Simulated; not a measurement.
**Run report: NiS₂, geometry relaxation (part 1 of 2)**

- system: NiS₂ (slab, 6 atoms in the cell)
- method: DFT PBE+D3(BJ), scalar-relativistic, plane waves, PAW, no spin polarisation

The input holds or restrains some coordinates. Forces given for the steps count only the free coordinates. Figures and captions count atoms from 1; the log counts them from 0 in places.

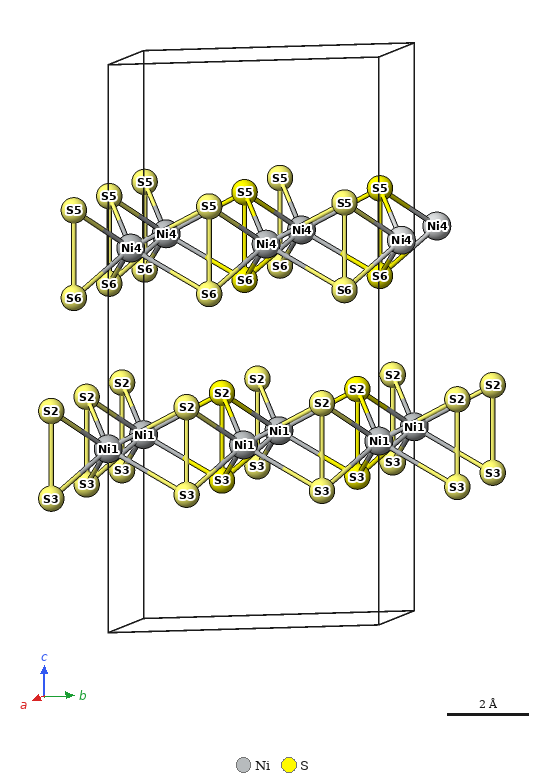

*The starting structure (ball-and-stick view of the 1 × 2 repeat of the cell, with the vacuum cut short, seen slightly off an axis; neighbours outside the cell are drawn fainter; atoms are numbered from 1 in the order of the input). An atom can appear more than once, as a periodic image.*

Near neighbours in the periodic cell (some may lie outside the picture): Ni has 6 S at 2.29 Å; S has 3 Ni at 2.29 Å and 1 S at 2.19 Å.

## Input file
```yaml
crystal:
  lattice:
    - [3.4866805295, 0.0, 0.0]
    - [-1.7433402647, 3.0195539134, 0.0]
    - [0.0, 0.0, 21.7936277888]
  atoms:
    - { symbol: Ni, position: [0.0, 0.0, 0.2565907451] }
    - { symbol: S, position: [0.3333333333, 0.6666666667, 0.3067977948] }
    - { symbol: S, position: [0.3333333333, 0.6666666667, 0.2064823738] }
    - { symbol: Ni, position: [0.0, 0.1666666667, 0.4859427009] }
    - { symbol: S, position: [0.3333333333, 0.8333333333, 0.5360548128] }
    - { symbol: S, position: [0.3333333333, 0.8333333333, 0.4357366295] }
basis:
  ecutwfc: 420
kpoints:
  mp_grid: { grid: [12, 12, 1] }
hamiltonian:
  xc: pbe
  dispersion: d3bj
scf:
  occupations: { method: gaussian, width: 0.1 }
output:
  forces: true
  eigenvalues: true
relax:
  adjacent_minimum: "off"
  f_tol: 0.003
  max_steps: 20
  constraints: [{ site: 2 }, { sites: [0, 1, 3, 4, 5], fix: xy }]
efield:
  axis: 3
  dipole_correction: true
  ramp_width: 0.04
```

Command:
```bash
dft run input.yaml --threads 1 --pin off --max-ram 3072MiB --backend cpu --events-out ev --progress --plain --runs-dir out
```

## The program's output
```
Engine: dft, x86_64-unknown-linux-gnu
Pseudopotentials: kind: paw
Pseudopotential: Ni, paw, valence charge 18, recommended cutoff 420 eV (normal), Ni.paw
Pseudopotential: S, paw, valence charge 6, recommended cutoff 420 eV (normal), S.paw
Functional definition: PBE
  parameter kappa = 0.804
  parameter beta = 0.06672455060314922
  exchange = pbe_x(kappa = kappa, mu = beta*pi^2/3)
  correlation = pbe_c(beta = beta)
Crystal: 6 atoms, lattice volume = 229.448 Å³
Basis set: ecut = 420 eV, 4495 PW (Γ), exchange–correlation on 48×48×300 points (8 copies of the dense FFT grid, shifted against one another)
Bands: 36, of which v1, the nominal top of the filled ones, is band 30 counted from 1 (29 counted from 0)
Symmetry: 1 space group operations
k-points: 74 of 144 (time reversal used)
Non-local potential: Ni, projectors of the file, l = 0: 3, l = 1: 2, l = 2: 3, l = 3: 1
Non-local potential: S, projectors of the file, l = 0: 2, l = 1: 2, l = 2: 2
PAW form: soft (Blöchl's): semilocal exchange-correlation on the pseudo side does not see the compensation charge
PAW one-centre angular grid: Ni, 590 points (default); XC on 64 Gauss nodes
PAW one-centre angular grid: S, 110 points (default); XC on 64 Gauss nodes
Initial density: superposition of atomic densities (neutral atoms: chi_scale 0, normalization atom), corrected by the library's trained network
Initial wavefunctions: pseudopotential atomic-orbital guess
Functional: x = pbe(κ = 0.804, μ = 0.2195149727645171), c = pbe(β = 0.06672455060314922)
SCF iter   1: F=—  HF=-15289.752883 eV  |F-HF|=—  |Δ(HF+E_count)|=         —  Δρ=1.61e-2  dr2=5.71e-1  ethr=1.77e-3  p=-0.000 e·Å  D=-1.15e-6 V/Å  ΔV_dip=0.00 eV  dr2_dipole=2.31e-9  V_vac-E_F(+/−)=4.54/4.54 eV  ⟨swp⟩=9.2  Hψ=13490  notcnv=0
efield: sawtooth ramp at fractional position 0.8513 (placed from the atoms, in the widest stretch of the axis that holds none; the zero of the levels goes with the place), width 0.0400; the density the first Hamiltonian is built on has a dipole p = -0.000 e·Å; the dipole correction subtracts the counter field D = -1.15e-6 V/Å, which shifts the + side's vacuum level by +0.00 eV against the − side's; the planar-averaged density in the ramp window peaks in size at 4.9e-5 e/Å³
preconditioner: auto → LDOS  [metal: Δε(μ)=0.008 eV  Ē_g=7.732 eV  σ=0.100 eV  W_gap=0.05  n_scr=44 (ndim 8)  ℏωp=16.3 eV  f_vac=0.533  D(μ)=2.54/eV (n_scr^D=8)  β→1.0]
SCF iter   2: F=—  HF=-15289.705252 eV  |F-HF|=—  |Δ(HF+E_count)|=   4.76e-2  Δρ=8.12e-3  dr2=1.07e-1  ethr=9.52e-4  p=-0.000 e·Å  D=-1.53e-4 V/Å  ΔV_dip=0.00 eV  dr2_dipole=7.82e-6  V_vac-E_F(+/−)=4.15/4.15 eV  ⟨swp⟩=2.3  Hψ=4423  notcnv=0  defer=56
SCF iter   3: F=—  HF=-15289.708263 eV  |F-HF|=—  |Δ(HF+E_count)|=   3.01e-3  Δρ=5.59e-3  dr2=4.70e-2  ethr=1.79e-4  p=-0.000 e·Å  D=-1.10e-4 V/Å  ΔV_dip=0.00 eV  dr2_dipole=2.38e-6  V_vac-E_F(+/−)=4.23/4.22 eV  ⟨swp⟩=2.0  Hψ=4309  notcnv=0  defer=56
SCF iter   4: F=—  HF=-15289.702573 eV  |F-HF|=—  |Δ(HF+E_count)|=   5.69e-3  Δρ=1.62e-3  dr2=4.14e-3  ethr=7.84e-5  p=-0.000 e·Å  D=-5.10e-5 V/Å  ΔV_dip=0.00 eV  dr2_dipole=2.92e-7  V_vac-E_F(+/−)=4.20/4.20 eV  ⟨swp⟩=2.7  Hψ=3789  notcnv=0  defer=56
SCF iter   5: F=—  HF=-15289.702218 eV  |F-HF|=—  |Δ(HF+E_count)|=   3.54e-4  Δρ=3.90e-4  dr2=2.49e-4  ethr=6.89e-6  p=-0.000 e·Å  D=-2.60e-5 V/Å  ΔV_dip=0.00 eV  dr2_dipole=3.08e-7  V_vac-E_F(+/−)=4.19/4.19 eV  ⟨swp⟩=2.3  Hψ=3979  notcnv=0  defer=56
SCF iter   6: F=—  HF=-15289.702222 eV  |F-HF|=—  |Δ(HF+E_count)|=   3.73e-6  Δρ=4.53e-5  dr2=5.28e-6  ethr=4.15e-7  p=-0.000 e·Å  D=-1.20e-5 V/Å  ΔV_dip=0.00 eV  dr2_dipole=5.01e-8  V_vac-E_F(+/−)=4.19/4.19 eV  ⟨swp⟩=2.4  Hψ=3947  notcnv=0  defer=50
SCF iter   7: F=—  HF=-15289.702177 eV  |F-HF|=—  |Δ(HF+E_count)|=   4.54e-5  Δρ=1.12e-5  dr2=3.74e-7  ethr=8.80e-9  p=-0.000 e·Å  D=-8.03e-6 V/Å  ΔV_dip=0.00 eV  dr2_dipole=2.52e-8  V_vac-E_F(+/−)=4.19/4.19 eV  ⟨swp⟩=2.1  Hψ=4541  notcnv=0  defer=50
iter 8 did not close the SCF: its close was put off until two iterations running show no level that it waits for move by more than its bar (scf_convergence_deferred on its scf_iter line)
SCF iter   8: F=-15289.702179 eV  HF=-15289.702179 eV  |F-HF|=1.27e-7  |Δ(HF+E_count)|=   1.99e-6  Δρ=5.66e-6  dr2=6.52e-8  ethr=3.75e-10  p=-0.000 e·Å  D=-5.38e-6 V/Å  ΔV_dip=0.00 eV  dr2_dipole=2.51e-9  V_vac-E_F(+/−)=4.19/4.19 eV  ⟨swp⟩=10.9  Hψ=13269  notcnv=0
iter 9 did not close the SCF: its close was put off until two iterations running show no level that it waits for move by more than its bar (scf_convergence_deferred on its scf_iter line)
SCF iter   9: F=-15289.702179 eV  HF=-15289.702179 eV  |F-HF|=1.82e-10  |Δ(HF+E_count)|=   1.75e-7  Δρ=1.90e-6  dr2=6.39e-9  ethr=1.09e-10  p=-0.000 e·Å  D=-5.58e-6 V/Å  ΔV_dip=0.00 eV  dr2_dipole=2.63e-10  V_vac-E_F(+/−)=4.19/4.19 eV  ⟨swp⟩=3.2  Hψ=9476  notcnv=0
SCF iter  10: F=-15289.702179 eV  HF=-15289.702179 eV  |F-HF|=2.72e-9  |Δ(HF+E_count)|=   1.08e-9  Δρ=1.25e-6  dr2=3.17e-9  ethr=1.07e-11  p=-0.000 e·Å  D=-5.00e-6 V/Å  ΔV_dip=0.00 eV  dr2_dipole=3.78e-10  V_vac-E_F(+/−)=4.19/4.19 eV  ⟨swp⟩=2.2  Hψ=7817  notcnv=0
SCF 1 converged in 10 iterations: F = -15289.702179 eV  dr2 = 3.17e-9
  greatest PAW one-centre occupation: 1.001 electrons in one spin orbital (limit 2), on the Ni atom at site 0 (counted from 0), in its partial waves of l = 1
relax step   1: F+E_penalty+E_count = -15289.70217893 eV  Δ(F+E_penalty+E_count) = +0.000e0 eV  max|allowed force component| = 3.929e-2 eV/Å  Δτ_max = 0.0000 Å  (10 SCF iters, dr2 threshold 2.25e-7 eV, accepted)
Initial density: handed on by an earlier stage of this run
Initial wavefunctions: those handed on with the density
iter 1 solved again at ethr=2.82e-5 eV; its pass at ethr=3.10e-3 eV (dr2=1.69e-2 eV) is discarded
SCF iter   1: F=—  HF=-15289.699511 eV  |F-HF|=—  |Δ(HF+E_count)|=         —  Δρ=5.86e-3  dr2=1.55e-2  ethr=2.82e-5  p=-0.000 e·Å  D=-5.70e-6 V/Å  ΔV_dip=0.00 eV  dr2_dipole=4.16e-4  V_vac-E_F(+/−)=4.19/4.19 eV  ⟨swp⟩=2.0  Hψ=8843  notcnv=0  defer=43
efield: sawtooth ramp at fractional position 0.8513 (handed on by an earlier solve), width 0.0400; the density the first Hamiltonian is built on has a dipole p = -0.000 e·Å; the dipole correction subtracts the counter field D = -5.70e-6 V/Å, which shifts the + side's vacuum level by +0.00 eV against the − side's; the planar-averaged density in the ramp window peaks in size at 1.2e-5 e/Å³
preconditioner: auto → LDOS  [metal: Δε(μ)=0.016 eV  Ē_g=7.700 eV  σ=0.100 eV  W_gap=0.09  n_scr=44 (ndim 8)  ℏωp=16.3 eV  f_vac=0.535  D(μ)=3.61/eV (n_scr^D=10)  β→1.0]
SCF iter   2: F=—  HF=-15289.703686 eV  |F-HF|=—  |Δ(HF+E_count)|=   4.18e-3  Δρ=1.35e-3  dr2=3.70e-3  ethr=2.58e-5  p=-0.000 e·Å  D=-1.07e-4 V/Å  ΔV_dip=0.00 eV  dr2_dipole=3.80e-4  V_vac-E_F(+/−)=4.19/4.18 eV  ⟨swp⟩=2.0  Hψ=4828  notcnv=0  defer=43
SCF iter   3: F=—  HF=-15289.702983 eV  |F-HF|=—  |Δ(HF+E_count)|=   7.02e-4  Δρ=2.46e-4  dr2=2.08e-4  ethr=6.17e-6  p=-0.000 e·Å  D=-2.73e-4 V/Å  ΔV_dip=0.01 eV  dr2_dipole=6.98e-5  V_vac-E_F(+/−)=4.20/4.19 eV  ⟨swp⟩=2.2  Hψ=4669  notcnv=0  defer=43
SCF iter   4: F=—  HF=-15289.703002 eV  |F-HF|=—  |Δ(HF+E_count)|=   1.88e-5  Δρ=2.41e-4  dr2=1.41e-4  ethr=3.46e-7  p=-0.000 e·Å  D=-6.06e-5 V/Å  ΔV_dip=0.00 eV  dr2_dipole=2.20e-5  V_vac-E_F(+/−)=4.19/4.19 eV  ⟨swp⟩=2.5  Hψ=4454  notcnv=0  defer=43
SCF iter   5: F=—  HF=-15289.702999 eV  |F-HF|=—  |Δ(HF+E_count)|=   3.46e-6  Δρ=3.31e-5  dr2=6.93e-6  ethr=2.35e-7  p=-0.000 e·Å  D=-3.38e-5 V/Å  ΔV_dip=0.00 eV  dr2_dipole=1.35e-6  V_vac-E_F(+/−)=4.19/4.19 eV  ⟨swp⟩=2.1  Hψ=3269  notcnv=0  defer=43
SCF iter   6: F=—  HF=-15289.703049 eV  |F-HF|=—  |Δ(HF+E_count)|=   5.02e-5  Δρ=1.51e-5  dr2=4.99e-7  ethr=1.16e-8  p=-0.000 e·Å  D=-1.24e-5 V/Å  ΔV_dip=0.00 eV  dr2_dipole=7.88e-8  V_vac-E_F(+/−)=4.19/4.19 eV  ⟨swp⟩=2.2  Hψ=3944  notcnv=0  defer=43
iter 7 did not close the SCF: its close was put off until two iterations running show no level that it waits for move by more than its bar (scf_convergence_deferred on its scf_iter line)
SCF iter   7: F=-15289.703050 eV  HF=-15289.703050 eV  |F-HF|=1.88e-7  |Δ(HF+E_count)|=   7.02e-7  Δρ=2.76e-6  dr2=5.94e-8  ethr=1.61e-10  p=0.000 e·Å  D=1.82e-6 V/Å  ΔV_dip=-0.00 eV  dr2_dipole=2.33e-8  V_vac-E_F(+/−)=4.19/4.19 eV  ⟨swp⟩=10.3  Hψ=13705  notcnv=0
iter 8 did not close the SCF: its close was put off until two iterations running show no level that it waits for move by more than its bar (scf_convergence_deferred on its scf_iter line)
SCF iter   8: F=-15289.703050 eV  HF=-15289.703050 eV  |F-HF|=2.20e-9  |Δ(HF+E_count)|=   2.58e-7  Δρ=9.44e-7  dr2=2.05e-9  ethr=9.90e-11  p=0.000 e·Å  D=1.31e-5 V/Å  ΔV_dip=-0.00 eV  dr2_dipole=1.09e-10  V_vac-E_F(+/−)=4.19/4.19 eV  ⟨swp⟩=3.6  Hψ=9060  notcnv=0
SCF iter   9: F=-15289.703050 eV  HF=-15289.703050 eV  |F-HF|=3.16e-9  |Δ(HF+E_count)|=  3.82e-11  Δρ=3.90e-7  dr2=4.87e-10  ethr=3.41e-12  p=0.000 e·Å  D=1.72e-5 V/Å  ΔV_dip=-0.00 eV  dr2_dipole=6.43e-12  V_vac-E_F(+/−)=4.19/4.19 eV  ⟨swp⟩=1.8  Hψ=7821  notcnv=0
SCF 2 converged in 9 iterations: F = -15289.703050 eV  dr2 = 4.87e-10
  greatest PAW one-centre occupation: 1.001 electrons in one spin orbital (limit 2), on the Ni atom at site 3 (counted from 0), in its partial waves of l = 1
relax step   2: F+E_penalty+E_count = -15289.70304980 eV  Δ(F+E_penalty+E_count) = -8.709e-4 eV  max|allowed force component| = 1.768e-2 eV/Å  Δτ_max = 0.0356 Å  (9 SCF iters, dr2 threshold 9.65e-8 eV, accepted)
SCF iter   1: F=—  HF=-15289.702712 eV  |F-HF|=—  |Δ(HF+E_count)|=         —  Δρ=1.85e-3  dr2=1.56e-3  ethr=2.49e-5  p=0.000 e·Å  D=1.69e-5 V/Å  ΔV_dip=-0.00 eV  dr2_dipole=7.81e-5  V_vac-E_F(+/−)=4.19/4.19 eV  ⟨swp⟩=2.5  Hψ=5916  notcnv=0  defer=43
efield: sawtooth ramp at fractional position 0.8513 (handed on by an earlier solve), width 0.0400; the density the first Hamiltonian is built on has a dipole p = 0.000 e·Å; the dipole correction subtracts the counter field D = 1.69e-5 V/Å, which shifts the + side's vacuum level by -0.00 eV against the − side's; the planar-averaged density in the ramp window peaks in size at 3.1e-6 e/Å³
preconditioner: auto → LDOS  [metal: Δε(μ)=0.018 eV  Ē_g=7.704 eV  σ=0.100 eV  W_gap=0.10  n_scr=44 (ndim 8)  ℏωp=16.3 eV  f_vac=0.535  D(μ)=3.63/eV (n_scr^D=10)  β→1.0]
SCF iter   2: F=—  HF=-15289.703115 eV  |F-HF|=—  |Δ(HF+E_count)|=   4.03e-4  Δρ=4.12e-4  dr2=3.65e-4  ethr=2.60e-6  p=0.000 e·Å  D=1.23e-5 V/Å  ΔV_dip=-0.00 eV  dr2_dipole=3.31e-5  V_vac-E_F(+/−)=4.19/4.19 eV  ⟨swp⟩=2.0  Hψ=5403  notcnv=0  defer=43
SCF iter   3: F=—  HF=-15289.703044 eV  |F-HF|=—  |Δ(HF+E_count)|=   7.17e-5  Δρ=7.62e-5  dr2=2.79e-5  ethr=6.09e-7  p=-0.000 e·Å  D=-5.99e-5 V/Å  ΔV_dip=0.00 eV  dr2_dipole=1.00e-5  V_vac-E_F(+/−)=4.19/4.19 eV  ⟨swp⟩=2.0  Hψ=4608  notcnv=0  defer=43
SCF iter   4: F=—  HF=-15289.703089 eV  |F-HF|=—  |Δ(HF+E_count)|=   4.58e-5  Δρ=5.19e-5  dr2=8.11e-6  ethr=4.66e-8  p=-0.000 e·Å  D=-7.31e-7 V/Å  ΔV_dip=0.00 eV  dr2_dipole=1.23e-6  V_vac-E_F(+/−)=4.19/4.19 eV  ⟨swp⟩=2.2  Hψ=3940  notcnv=0  defer=43
SCF iter   5: F=—  HF=-15289.703123 eV  |F-HF|=—  |Δ(HF+E_count)|=   3.36e-5  Δρ=1.74e-5  dr2=5.09e-7  ethr=1.35e-8  p=-0.000 e·Å  D=-1.67e-6 V/Å  ΔV_dip=0.00 eV  dr2_dipole=3.57e-8  V_vac-E_F(+/−)=4.19/4.19 eV  ⟨swp⟩=2.1  Hψ=3361  notcnv=0  defer=43
SCF iter   6: F=—  HF=-15289.703123 eV  |F-HF|=—  |Δ(HF+E_count)|=   5.13e-7  Δρ=3.64e-6  dr2=2.26e-8  ethr=8.48e-10  p=0.000 e·Å  D=6.65e-6 V/Å  ΔV_dip=-0.00 eV  dr2_dipole=3.17e-10  V_vac-E_F(+/−)=4.19/4.19 eV  ⟨swp⟩=2.0  Hψ=4007  notcnv=0  defer=43
SCF iter   7: F=-15289.703124 eV  HF=-15289.703124 eV  |F-HF|=3.17e-8  |Δ(HF+E_count)|=   1.67e-7  Δρ=9.77e-7  dr2=5.86e-9  ethr=3.26e-11  p=0.000 e·Å  D=9.80e-6 V/Å  ΔV_dip=-0.00 eV  dr2_dipole=2.34e-9  V_vac-E_F(+/−)=4.19/4.19 eV  ⟨swp⟩=9.1  Hψ=11984  notcnv=0
SCF 3 converged in 7 iterations: F = -15289.703124 eV  dr2 = 5.86e-9
relax step   3: F+E_penalty+E_count = -15289.70312367 eV  Δ(F+E_penalty+E_count) = -7.387e-5 eV  max|allowed force component| = 1.126e-2 eV/Å  Δτ_max = 0.0112 Å  (7 SCF iters, dr2 threshold 1.95e-8 eV, accepted)
```

The PBE+D3(BJ) relaxation behind this (6 atoms in its input) needed 2.8 min on one thread of Intel Xeon Platinum 8488C (Sapphire Rapids), with a peak memory of 0.78 GiB. The host was shared with other jobs. The program was a development build.
